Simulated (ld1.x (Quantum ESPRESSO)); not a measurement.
# Pseudopotential generation for zinc: PAW, PBE

Task: generate the file, and judge it by its errors in other configurations, its logarithmic derivatives, its ghosts and its cutoff.

Program: ld1.x (Quantum ESPRESSO) 7.5. Reference atom: PBE, scalar-relativistic, spherical and spin-unpolarised. All values are calculated.

### Step 1. The atom and the settings

The settings as typed:

```
element                 : zinc (Zn, Z = 30)
type                    : PAW
frozen core             : [Ne]
valence charge          : 20
reference configuration : 3s2 3p6 3d10 4s2 4p0
partial waves           : 3s (bound): rcut 0.90, rcutus 1.25 bohr; 4s (bound): rcut 0.90, rcutus 1.25 bohr; 3p (bound): rcut 1.00, rcutus 1.10 bohr; 4p (bound, empty): rcut 1.00, rcutus 1.10 bohr; 3d (bound): rcut 1.15, rcutus 1.30 bohr; 3d channel at -0.4 Ry: rcut 1.15, rcutus 1.30 bohr
local potential         : all-electron potential smoothed inside 1.10 bohr (lloc = -1)
core correction         : Bessel-smoothed model core, default radius (core density twice the valence density)
augmentation charge     : PSQ, radius 0.85 bohr
```

The nodes and maxima of the atom's own shells, from an earlier all-electron run, set the scale for the radii.

All-electron outer shells of the reference configuration (PBE, scalar-relativistic, ld1.x):

```csv
shell,level (eV),outermost node (bohr),outermost maximum (bohr)
2s,-1158.33,0.07,0.19
2p,-1004.03,–,0.15
3s,-129.23,0.28,0.59
3p,-83.40,0.25,0.59
3d,-10.14,–,0.57
4s,-5.98,0.85,2.09
4p,-1.12,0.92,3.08
```

### Step 2. Generating the potential

File Zn.in:

```
 &input
   title='Zn', zed=30., rel=1, dft='PBE', iswitch=3,
   config='[Ar] 3d10 4s2 4p0',
   nld=3, rlderiv=1.40, eminld=-11.0, emaxld=5.0, deld=0.04
 /
 &inputp
   pseudotype=3, lpaw=.true., tm=.true., lloc=-1, rcloc=1.10,
   nlcc=.true., new_core_ps=.true.,
   which_augfun='PSQ', rmatch_augfun=0.85,
   file_pseudopw='Zn.UPF', file_wfcaegen='ae.wfc', file_wfcncgen='nc.wfc', file_beta='beta', file_chi='chi', file_wfcusgen='us.wfc'
 /
6
3S  1  0   2.00   0.00  0.90  1.25  0.0
4S  2  0   2.00   0.00  0.90  1.25  0.0
3P  2  1   6.00   0.00  1.00  1.10  0.0
4P  3  1   0.00   0.00  1.00  1.10  0.0
3D  3  2  10.00   0.00  1.15  1.30  0.0
3D  3  2   0.00  -0.40  1.15  1.30  0.0
 &test
   configts(1)='3s2 3p6 3d10 4s2 4p0'
 /
```

Command:

```bash
$ ld1.x < Zn.in > Zn.out
```

What the program wrote to Zn.out (without the banner and most projector matrices):

```text
     Program LD1 v.7.5
     --------------------------- All-electron run ----------------------------

     Zn
     scalar relativistic calculation

     atomic number is 30.00
     dft =PBE   lsd =0 sic =0 latt =0  beta=0.20 tr2=1.0E-14
     Exchange-correlation= PBE
                           (   1   4   3   4   0   0   0)
     mesh =1201 r(mesh) =  99.36527 a.u. xmin = -7.00 dx = 0.01250
     1 Ry =  13.60569312 eV, c = 137.03599908

     n l     nl                  e(Ry)          e(Ha)          e(eV)
     1 0     1S 1( 2.00)      -700.1289      -350.0645     -9525.7391
     2 0     2S 1( 2.00)       -85.1358       -42.5679     -1158.3320
     2 1     2P 1( 6.00)       -73.7947       -36.8974     -1004.0284
     3 0     3S 1( 2.00)        -9.4984        -4.7492      -129.2320
     3 1     3P 1( 6.00)        -6.1299        -3.0650       -83.4022
     3 2     3D 1(10.00)        -0.7453        -0.3726       -10.1401
     4 0     4S 1( 2.00)        -0.4394        -0.2197        -5.9784
     4 1     4P 1( 0.00)        -0.0820        -0.0410        -1.1157

     final scf error:  2.0E-15 reached in  27 iterations

     Etot =   -3592.040867 Ry,   -1796.020433 Ha,  -48872.205716 eV

     Ekin =    3649.231452 Ry,    1824.615726 Ha,   49650.323265 eV
     Encl =   -8655.752198 Ry,   -4327.876099 Ha, -117767.508157 eV
     Eh   =    1557.506062 Ry,     778.753031 Ha,   21190.949512 eV
     Exc  =    -143.026182 Ry,     -71.513091 Ha,   -1945.970336 eV

     normalization and overlap integrals

     s(1S/1S) =  1.000000  <r> =   0.0503  <r2> =    0.0034  r(max) =   0.0329
     s(2S/2S) =  1.000000  <r> =   0.2262  <r2> =    0.0604  r(max) =   0.1894
     s(2P/2P) =  1.000000  <r> =   0.1983  <r2> =    0.0482  r(max) =   0.1513
     s(3S/3S) =  1.000000  <r> =   0.6810  <r2> =    0.5360  r(max) =   0.5908
     s(3P/3P) =  1.000000  <r> =   0.7133  <r2> =    0.6015  r(max) =   0.5908
     s(3D/3D) =  1.000000  <r> =   0.9115  <r2> =    1.1324  r(max) =   0.5691
     s(4S/4S) =  1.000000  <r> =   2.6547  <r2> =    8.2934  r(max) =   2.0882
     s(4P/4P) =  1.000000  <r> =   4.3426  <r2> =   23.2889  r(max) =   3.0765

     ------------------------ End of All-electron run ------------------------

     --------------------- Generating PAW atomic setup --------------------

      Generating local potential from pseudized AE potential:
      Matching radius rcloc =   1.1000

      Local pseudo, rcloc= 1.104 Estimated cut-off energy=    20.49 Ry

      Computing core charge for nlcc:

       r > 0.31 : true rho core
      Core charge pseudized with two Bessel functions
      Integrated core pseudo-charge :   7.67
      Wfc-us  3S rcutus= 1.251  Estimated cut-off energy=    35.41 Ry
      Wfc-us  4S rcutus= 1.251  Estimated cut-off energy=    72.98 Ry
      Wfc-us  3P rcutus= 1.104  Estimated cut-off energy=    68.43 Ry
      Wfc-us  4P rcutus= 1.104  Estimated cut-off energy=   124.72 Ry
      Wfc-us  3D rcutus= 1.315  Estimated cut-off energy=    67.36 Ry
      Wfc-us  3D rcutus= 1.315  Estimated cut-off energy=    70.60 Ry

     Required augmentation: PSQ   radius:    0.850000

     Q pseudized with Bessel functions
     Expected ecutrho=     593.3366 due to l1=  1   l2=  2

     Estimated PAW energy = -549.860730 Ryd

     The PAW screened D coefficients
     2.38673     3.79871     0.00000     0.00000     0.00000     0.00000
     3.79871     1.64486     0.00000     0.00000     0.00000     0.00000
     0.00000     0.00000    -3.55161    -0.25742     0.00000     0.00000
     0.00000     0.00000    -0.25742    -0.12133     0.00000     0.00000
     0.00000     0.00000     0.00000     0.00000    -1.97678    -1.07460
     0.00000     0.00000     0.00000     0.00000    -1.07460    -0.58183

     The PAW descreened D coefficients (US)
     0.47824    -1.21187     0.00000     0.00000     0.00000     0.00000
    -1.21187    -0.25203     0.00000     0.00000     0.00000     0.00000
     0.00000     0.00000    -0.09356    -0.54203     0.00000     0.00000
     0.00000     0.00000    -0.54203    -0.34999     0.00000     0.00000
     0.00000     0.00000     0.00000     0.00000     6.20468     3.64173
     0.00000     0.00000     0.00000     0.00000     3.64173     2.13687

     ------------------- End of pseudopotential generation -------------------

     [... the all-electron block is printed once more ...]


     Computing logarithmic derivative in   1.40857
     Computing logarithmic derivative in   1.40857
     Computing the partial wave expansion
     R is outside the sphere for l=    0 j= 0.00
     R is outside the sphere for l=    0 j= 0.00
     R is outside the sphere for l=    1 j= 0.00
     R is outside the sphere for l=    1 j= 0.00
     R is outside the sphere for l=    2 j= 0.00
     R is outside the sphere for l=    2 j= 0.00

     ---------------------- Testing the pseudopotential ----------------------

     Zn
     scalar relativistic calculation

     atomic number is 30.00   valence charge is 20.00
     dft = SLA  PW   PBX  PBC   lsd =0 sic =0 latt =0  beta=0.20 tr2=1.0E-14
     mesh =1201 r(mesh) =  99.36527 xmin = -7.00 dx = 0.01250

     n l     nl             e AE (Ry)        e PS (Ry)    De AE-PS (Ry)
     1 0     3S   1( 2.00)       -9.49837       -9.49833       -0.00004
     2 1     3P   1( 6.00)       -6.12995       -6.12991       -0.00003
     3 2     3D   1(10.00)       -0.74529       -0.74526       -0.00003
     2 0     4S   1( 2.00)       -0.43941       -0.43940       -0.00001
     3 1     4P   1( 0.00)       -0.08200       -0.08200       -0.00001

     eps = 8.4E-15  iter =  6

     Etot =   -3592.040867 Ry,   -1796.020433 Ha,  -48872.205716 eV
     Etotps =  -549.860750 Ry,    -274.930375 Ha,   -7481.236624 eV

     Ekin =     502.494960 Ry,     251.247480 Ha,    6836.792220 eV
     Encl =   -1311.985058 Ry,    -655.992529 Ha,  -17850.466078 eV
     Ehrt =     402.655664 Ry,     201.327832 Ha,    5478.409393 eV
     Ecxc =    -143.026316 Ry,     -71.513158 Ha,   -1945.972159 eV
     (Ecc =     -48.502095 Ry,     -24.251048 Ha,    -659.904626 eV)

     ---------------------- End of pseudopotential test ----------------------
```

Run time: 2.1 s. Hardware: 1 thread, shared host. (Generation and the later configuration tests together.)

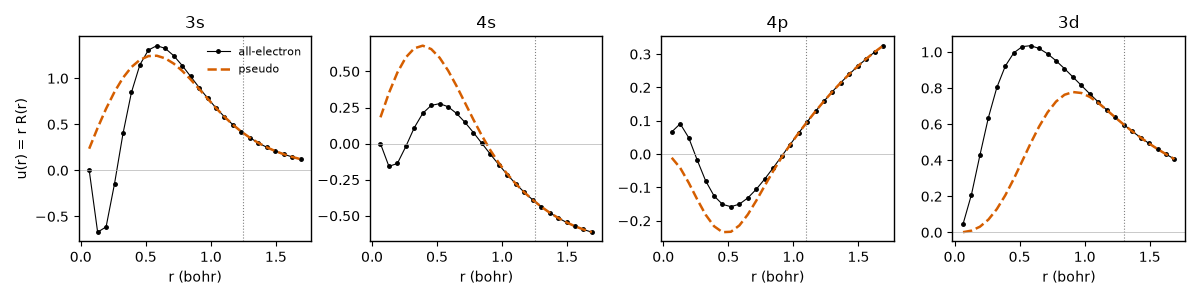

All-electron and pseudo partial waves (3s, 4s, 4p, 3d), with the matching radii dotted. The curves join 26 sampled radii, too few to resolve the innermost nodes.

### Step 3. Testing the new file in other configurations

File Zn.test.in:

```
 &input
   title='Zn', zed=30., rel=1, dft='PBE', iswitch=2,
   config='[Ar] 3d10 4s2 4p0'
 /
 &test
   file_pseudo='Zn.UPF', nconf=8,
   configts(1)='3s2 3p6 3d10 4s2 4p0',
   configts(2)='3s2 3p6 3d10 4s1 4p0',
   configts(3)='3s2 3p6 3d10 4s0 4p0',
   configts(4)='3s2 3p6 3d9 4s0 4p0',
   configts(5)='3s2 3p6 3d9 4s2 4p1',
   configts(6)='3s2 3p6 3d10 4s1 4p1',
   configts(7)='3s2 3p6 3d8 4s0 4p0',
   configts(8)='3s2 3p6 3d9 4s2 4p0'
 /
```

Command:

```bash
$ ld1.x < Zn.test.in > Zn.test.out
```

Zn.test.out, the pseudopotential blocks:

```text
     ---------------------- Testing the pseudopotential ----------------------

     Zn
     scalar relativistic calculation

     atomic number is 30.00   valence charge is 20.00
     dft =SLA  PW   PBX  PBC   lsd =0 sic =0 latt =0  beta=0.20 tr2=1.0E-14
     mesh =1201 r(mesh) =  99.36527 xmin = -7.00 dx = 0.01250

     n l     nl             e AE (Ry)        e PS (Ry)    De AE-PS (Ry)
     1 0     3S   1( 2.00)       -9.49837       -9.49833       -0.00004
     2 1     3P   1( 6.00)       -6.12995       -6.12991       -0.00003
     3 2     3D   1(10.00)       -0.74529       -0.74526       -0.00003
     2 0     4S   1( 2.00)       -0.43941       -0.43940       -0.00001
     3 1     4P   1( 0.00)       -0.08200       -0.08200       -0.00001

     eps = 8.3E-15  iter =  6

     Etot =   -3592.040867 Ry,   -1796.020433 Ha,  -48872.205716 eV
     Etotps =  -549.860750 Ry,    -274.930375 Ha,   -7481.236624 eV

     Ekin =     502.494960 Ry,     251.247480 Ha,    6836.792220 eV
     Encl =   -1311.985058 Ry,    -655.992529 Ha,  -17850.466078 eV
     Ehrt =     402.655664 Ry,     201.327832 Ha,    5478.409393 eV
     Ecxc =    -143.026316 Ry,     -71.513158 Ha,   -1945.972159 eV
     (Ecc =     -48.502095 Ry,     -24.251048 Ha,    -659.904626 eV)

     ---------------------- End of pseudopotential test ----------------------

     ---------------------- Testing the pseudopotential ----------------------

     Zn
     [...]
     n l     nl             e AE (Ry)        e PS (Ry)    De AE-PS (Ry)
     1 0     3S   1( 2.00)      -10.20896      -10.20937        0.00041
     2 1     3P   1( 6.00)       -6.84159       -6.84201        0.00042
     3 2     3D   1(10.00)       -1.45234       -1.45256        0.00022
     2 0     4S   1( 1.00)       -1.02881       -1.02842       -0.00039
     3 1     4P   1( 0.00)       -0.57164       -0.57177        0.00013

     eps = 3.9E-15  iter = 12

     Etot =   -3591.314101 Ry,   -1795.657050 Ha,  -48862.317563 eV
     Etotps =  -549.134068 Ry,    -274.567034 Ha,   -7471.349619 eV
     dEtot_ae =       0.726766 Ry
     dEtot_ps =       0.726681 Ry,   Delta E=       0.000084 Ry

     [...]
     ---------------------- End of pseudopotential test ----------------------

     ---------------------- Testing the pseudopotential ----------------------

     Zn
     [...]
     n l     nl             e AE (Ry)        e PS (Ry)    De AE-PS (Ry)
     1 0     3S   1( 2.00)      -11.03312      -11.03345        0.00033
     2 1     3P   1( 6.00)       -7.66650       -7.66679        0.00029
     3 2     3D   1(10.00)       -2.26787       -2.26768       -0.00019
     2 0     4S   1( 0.00)       -1.69262       -1.69123       -0.00139
     3 1     4P   1( 0.00)       -1.15083       -1.15107        0.00024

     eps = 2.9E-15  iter = 13

     Etot =   -3589.958585 Ry,   -1794.979293 Ha,  -48843.874834 eV
     Etotps =  -547.779277 Ry,    -273.889638 Ha,   -7452.916737 eV
     dEtot_ae =       2.082281 Ry
     dEtot_ps =       2.081473 Ry,   Delta E=       0.000808 Ry

     [...]
     ---------------------- End of pseudopotential test ----------------------

     ---------------------- Testing the pseudopotential ----------------------

     Zn
     [...]
     n l     nl             e AE (Ry)        e PS (Ry)    De AE-PS (Ry)
     1 0     3S   1( 2.00)      -12.57409      -12.57396       -0.00013
     2 1     3P   1( 6.00)       -9.19206       -9.19175       -0.00031
     3 2     3D   1( 9.00)       -3.72772       -3.72696       -0.00075
     2 0     4S   1( 0.00)       -2.61361       -2.61061       -0.00300
     3 1     4P   1( 0.00)       -1.95828       -1.95893        0.00065

     eps = 4.9E-15  iter = 11

     Etot =   -3586.979404 Ry,   -1793.489702 Ha,  -48803.341013 eV
     Etotps =  -544.800314 Ry,    -272.400157 Ha,   -7412.385880 eV
     dEtot_ae =       5.061462 Ry
     dEtot_ps =       5.060436 Ry,   Delta E=       0.001026 Ry

     [...]
     ---------------------- End of pseudopotential test ----------------------

     ---------------------- Testing the pseudopotential ----------------------

     Zn
     [...]
     n l     nl             e AE (Ry)        e PS (Ry)    De AE-PS (Ry)
     1 0     3S   1( 2.00)      -10.15994      -10.15897       -0.00097
     2 1     3P   1( 6.00)       -6.77861       -6.77761       -0.00100
     3 2     3D   1( 9.00)       -1.33743       -1.33683       -0.00060
     2 0     4S   1( 2.00)       -0.63629       -0.63682        0.00053
     3 1     4P   1( 1.00)       -0.19071       -0.19052       -0.00019

     eps = 1.4E-15  iter = 19

     Etot =   -3591.140966 Ry,   -1795.570483 Ha,  -48859.961944 eV
     Etotps =  -548.960974 Ry,    -274.480487 Ha,   -7468.994550 eV
     dEtot_ae =       0.899901 Ry
     dEtot_ps =       0.899776 Ry,   Delta E=       0.000125 Ry

     [...]
     ---------------------- End of pseudopotential test ----------------------

     ---------------------- Testing the pseudopotential ----------------------

     Zn
     [...]
     n l     nl             e AE (Ry)        e PS (Ry)    De AE-PS (Ry)
     1 0     3S   1( 2.00)       -9.66343       -9.66385        0.00042
     2 1     3P   1( 6.00)       -6.29548       -6.29590        0.00041
     3 2     3D   1(10.00)       -0.90727       -0.90746        0.00019
     2 0     4S   1( 1.00)       -0.54398       -0.54349       -0.00049
     3 1     4P   1( 1.00)       -0.15440       -0.15447        0.00007

     eps = 5.1E-15  iter = 16

     Etot =   -3591.667036 Ry,   -1795.833518 Ha,  -48867.119490 eV
     Etotps =  -549.487147 Ry,    -274.743573 Ha,   -7476.153495 eV
     dEtot_ae =       0.373831 Ry
     dEtot_ps =       0.373603 Ry,   Delta E=       0.000228 Ry

     [...]
     ---------------------- End of pseudopotential test ----------------------

     ---------------------- Testing the pseudopotential ----------------------

     Zn
     [...]
     n l     nl             e AE (Ry)        e PS (Ry)    De AE-PS (Ry)
     1 0     3S   1( 2.00)      -14.31628      -14.31665        0.00036
     2 1     3P   1( 6.00)      -10.91508      -10.91491       -0.00017
     3 2     3D   1( 8.00)       -5.39104       -5.39035       -0.00070
     2 0     4S   1( 0.00)       -3.64200       -3.63541       -0.00659  !
     3 1     4P   1( 0.00)       -2.88474       -2.88678        0.00204

     eps = 5.5E-15  iter = 10

     Etot =   -3582.436132 Ry,   -1791.218066 Ha,  -48741.526649 eV
     Etotps =  -540.257424 Ry,    -270.128712 Ha,   -7350.576715 eV
     dEtot_ae =       9.604734 Ry
     dEtot_ps =       9.603326 Ry,   Delta E=       0.001408 Ry

     [...]
     ---------------------- End of pseudopotential test ----------------------

     ---------------------- Testing the pseudopotential ----------------------

     Zn
     [...]
     n l     nl             e AE (Ry)        e PS (Ry)    De AE-PS (Ry)
     1 0     3S   1( 2.00)      -10.75763      -10.75588       -0.00175
     2 1     3P   1( 6.00)       -7.37658       -7.37481       -0.00177
     3 2     3D   1( 9.00)       -1.93404       -1.93280       -0.00123
     2 0     4S   1( 2.00)       -1.16804       -1.16898        0.00094
     3 1     4P   1( 0.00)       -0.65977       -0.65922       -0.00055

     eps = 6.3E-15  iter = 18

     Etot =   -3590.725187 Ry,   -1795.362593 Ha,  -48854.304978 eV
     Etotps =  -548.545486 Ry,    -274.272743 Ha,   -7463.341553 eV
     dEtot_ae =       1.315680 Ry
     dEtot_ps =       1.315263 Ry,   Delta E=       0.000417 Ry

     [...]
     ---------------------- End of pseudopotential test ----------------------
```

Excitation and ionisation energies from 3s2 3p6 3d10 4s2 4p0, with the error of the potential.

```tsv
valence configuration	charge	ΔE all-electron (eV)	error AE − PS (meV)
3s2 3p6 3d10 4s1 4p0	+1	9.888	+1.1
3s2 3p6 3d10 4s0 4p0	+2	28.331	+11
3s2 3p6 3d9 4s0 4p0	+3	68.865	+14
3s2 3p6 3d9 4s2 4p1	0	12.244	+1.7
3s2 3p6 3d10 4s1 4p1	0	5.086	+3.1
3s2 3p6 3d8 4s0 4p0	+4	130.679	+19
3s2 3p6 3d9 4s2 4p0	+1	17.901	+5.7
```

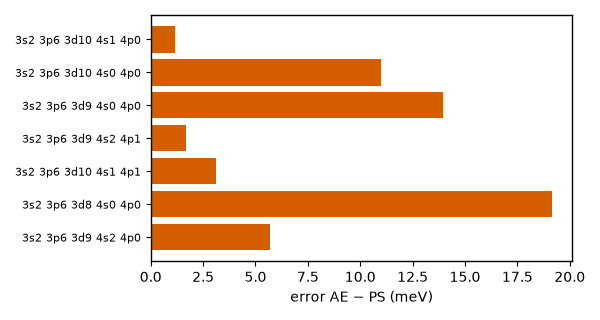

Error of the potential in each test configuration.

### Step 4. Scattering by logarithmic derivatives

Taken from the files of the generation run. The phase is arctan(r·u′/u) with u = r·R, unwrapped, with energies in Ry. A pole is an energy at which the radial function vanishes at the test radius. The pseudo phase is shifted by a multiple of π to meet the all-electron one at the reference energy. Levels narrower than the energy grid can be missing from the poles. Left out: s, where the overlap operator is not positive , so their phases aren't trusted. The last column is the largest difference on the grid between −1 and +1 Ry.

| channel | radius (bohr) | reference (Ry) | poles AE | poles PS | window around the reference with phases within 0.05 rad (Ry) | largest difference near zero (rad) |
| --- | --- | --- | --- | --- | --- | --- |
| p | 1.41 | -0.08 | -5.53 | -5.53 | the whole range | 0.000 |
| d | 1.41 | -0.75 | 0.34 | 0.34 | the whole range | 0.000 |

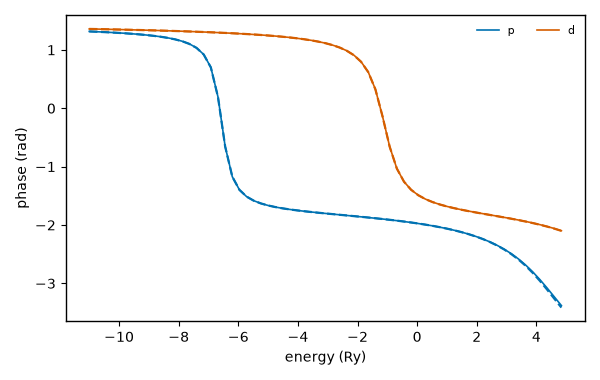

Phases by channel: all-electron solid, pseudo dashed.

### Step 5. Cutoff and ghost test in a Bessel basis

A separate test, outside the generator: the pseudo-atom's Hamiltonian at the reference potential is diagonalised in spherical Bessel functions j_l(qr) that vanish at 20 bohr, with q² up to the cutoff.

No cutoffs are read. The overlap operator is not positive in s (lowest eigenvalue -0.002), so the test is not defined there. The ghost test is not conclusive.

### Step 6. Summary of results

| quantity | value |
| --- | --- |
| cutoffs | not determined |
| bound ghosts | not determined |
| largest test error (AE − PS) | +19 meV, for 3s2 3p6 3d8 4s0 4p0 |
| largest phase difference near zero energy, channels read | 0.000 rad |
| lowest eigenvalue of the overlap (Bessel basis) | -0.002 (s) |
| density cutoff estimated by the generator | 593 Ry |

What this shows: The overlap operator is not positive definite in s, so a plane-wave run would break down once the basis is large enough. By total energies transferability is good: the largest error is 19 meV on 130.7 eV, for 3s2 3p6 3d8 4s0 4p0. No cutoffs are read. Ghosts could not be judged. Near zero energy the phases of the channels with partial waves that could be evaluated agree within 0.001 rad.
